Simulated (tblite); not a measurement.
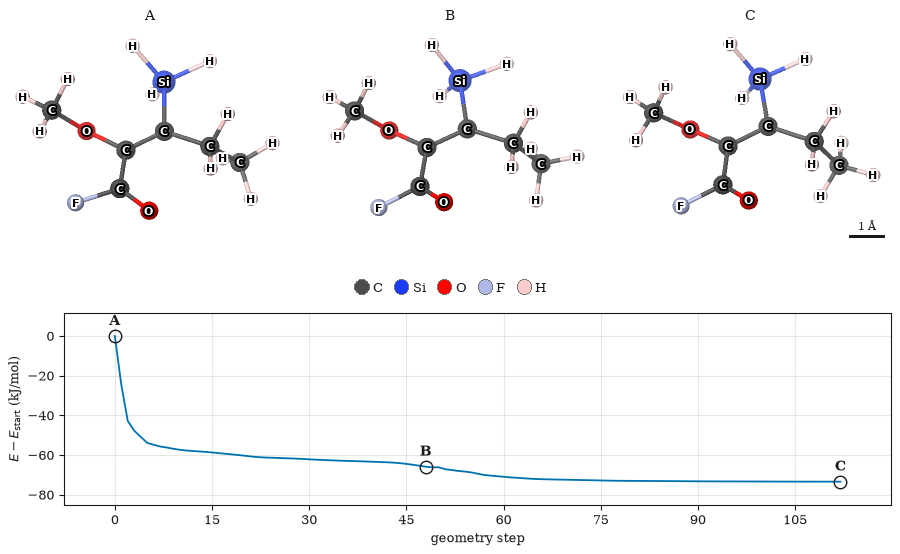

Frames of a relaxation of C6H11FO2Si, marked on the history of the run. Style: ball-and-stick. Shown at a tilt.

Method: GFN2-xTB geometry optimisation, gas phase in tblite 0.8.0. 

What happens along the run?

Over 112 geometry steps the energy falls by 73.4 kJ/mol. The largest moves after the best rigid fit, 0.99 Å, are those of H atoms. Largest moves by element: H 0.99 Å, O 0.41 Å, F 0.31 Å, C 0.19 Å, Si 0.16 Å. Among the contacts that change: O–Si 2.827 → 2.684 Å, C–Si 1.843 → 1.900 Å, C–C 1.294 → 1.346 Å, C–O 1.234 → 1.188 Å. Bond angles that change, for instance: O–C–H 112.7° → 105.6°, Si–C–C 118.7° → 111.8°, C–C–H 117.9° → 111.6°. Groups turn about C–C by about 50°. From step 0 to 48: an H atom moves most (0.48 Å), energy −65.8 kJ/mol. From step 48 to 112: an H atom moves most (0.58 Å), energy −7.54 kJ/mol.

```json
{"step": "0", "E − E(0), kJ/mol": "0.00"}
{"step": "1", "E − E(0), kJ/mol": "-24.52"}
{"step": "2", "E − E(0), kJ/mol": "-42.81"}
{"step": "3", "E − E(0), kJ/mol": "-47.70"}
{"step": "4", "E − E(0), kJ/mol": "-50.80"}
{"step": "5", "E − E(0), kJ/mol": "-53.84"}
{"step": "6", "E − E(0), kJ/mol": "-54.81"}
{"step": "7", "E − E(0), kJ/mol": "-55.65"}
{"step": "8", "E − E(0), kJ/mol": "-56.15"}
{"step": "9", "E − E(0), kJ/mol": "-56.78"}
{"step": "10", "E − E(0), kJ/mol": "-57.29"}
{"step": "15", "E − E(0), kJ/mol": "-58.66"}
{"step": "21", "E − E(0), kJ/mol": "-60.66"}
{"step": "26", "E − E(0), kJ/mol": "-61.52"}
{"step": "31", "E − E(0), kJ/mol": "-62.29"}
{"step": "37", "E − E(0), kJ/mol": "-63.01"}
{"step": "42", "E − E(0), kJ/mol": "-63.62"}
{"step": "48", "E − E(0), kJ/mol": "-65.83"}
{"step": "53", "E − E(0), kJ/mol": "-67.97"}
{"step": "58", "E − E(0), kJ/mol": "-70.32"}
{"step": "64", "E − E(0), kJ/mol": "-71.86"}
{"step": "69", "E − E(0), kJ/mol": "-72.35"}
{"step": "74", "E − E(0), kJ/mol": "-72.68"}
{"step": "80", "E − E(0), kJ/mol": "-72.98"}
{"step": "85", "E − E(0), kJ/mol": "-73.07"}
{"step": "91", "E − E(0), kJ/mol": "-73.21"}
{"step": "96", "E − E(0), kJ/mol": "-73.26"}
{"step": "101", "E − E(0), kJ/mol": "-73.31"}
{"step": "107", "E − E(0), kJ/mol": "-73.36"}
{"step": "112", "E − E(0), kJ/mol": "-73.37"}
```
